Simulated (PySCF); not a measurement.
Cl⁺: atomic calculation

System: Cl⁺, configuration 1s2 2s2 2p6 3s2 3p4, multiplicity 3.
Method: unrestricted BP86, dyall-av2z, non-relativistic, point nucleus (PySCF).

## Summary

- outcome: converged
- total energy: −459.707704 hartree
- kinetic energy: 459.179260 hartree
- ⟨S²⟩: 2.002
- ⟨L²⟩: 2.01
- SCF iterations: 6
- hardware: 1 CPU thread, shared host
- CPU time: 0.62 s (integrals apart)

## Input file
```python
from pyscf import gto, scf, dft, mp, cc
import basis_set_exchange as bse
mol = gto.M(atom="Cl 0 0 0", charge=1, spin=2, symmetry="D2h",
            basis=gto.basis.parse(bse.get_basis("dyall-av2z", elements=["Cl"], fmt="nwchem", header=False)))
mf = dft.UKS(mol, xc="B88,P86")
mf.irrep_nelec = {'Ag': (3, 3), 'B1u': (2, 1), 'B2u': (2, 2), 'B3u': (2, 1)}
mf.kernel()
```

The script is an equivalent of what the driver set up; the driver started from orbitals of its own, so the log can be shorter than this script's would be, and it computed the properties (radii, ⟨L²⟩, response) afterwards. It held the occupations shell by shell, which the script's counts by irreducible representation don't always enforce.

The run was one of a batch that the task file lists, launched with:
```bash
OMP_NUM_THREADS=1 python <driver script> TASK.json OUT
```

## Log (extracts)
```
damping factor = 0
level_shift factor = 0
DIIS = <class 'pyscf.scf.diis.CDIIS'>
diis_start_cycle = 1
diis_space = 10
diis_damp = 0
SCF conv_tol = 1e-09
SCF conv_tol_grad = None
number electrons alpha = 9  beta = 7
XC functionals = B88,P86
    A. D. Becke.,  Phys. Rev. A 38, 3098 (1988)
    J. P. Perdew.,  Phys. Rev. B 33, 8822 (1986)
cycle= 1 E= -459.707609313992  delta_E= -0.0111  |g|= 0.0151  |ddm|= 0.0841
cycle= 2 E= -459.707681603928  delta_E= -7.23e-05  |g|= 0.00819  |ddm|= 0.0263
cycle= 3 E= -459.707703671585  delta_E= -2.21e-05  |g|= 0.00181  |ddm|= 0.00893
cycle= 4 E= -459.707703925378  delta_E= -2.54e-07  |g|= 0.000153  |ddm|= 0.00043
cycle= 5 E= -459.707703936302  delta_E= -1.09e-08  |g|= 7.74e-06  |ddm|= 0.000189
cycle= 6 E= -459.707703936338  delta_E= -3.62e-11  |g|= 3.95e-07  |ddm|= 1.26e-05
converged SCF energy = -459.707703936338  <S^2> = 2.0021155  2S+1 = 3.00141
```

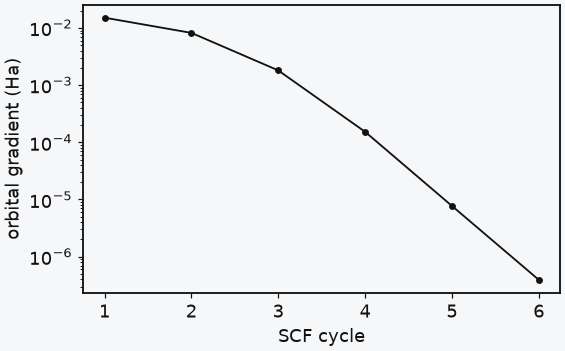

Convergence: orbital gradient against the SCF cycle. The residual falls at every step. It goes from 0.015 to 3.9×10⁻⁷ in 6 steps.

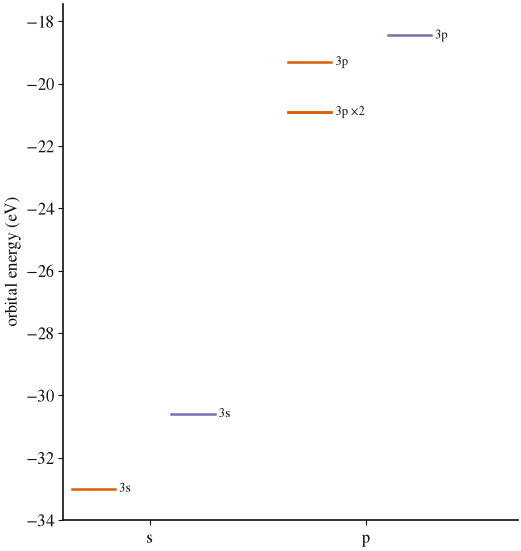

Orbital energies of the mean field, from the top down to −33.0 eV, by angular momentum, α spin at the left of each column and β at the right; ×n counts the orbitals under one label. The highest filled orbital is 3p β at −18.5 eV, the lowest empty one p β at −18.1 eV.
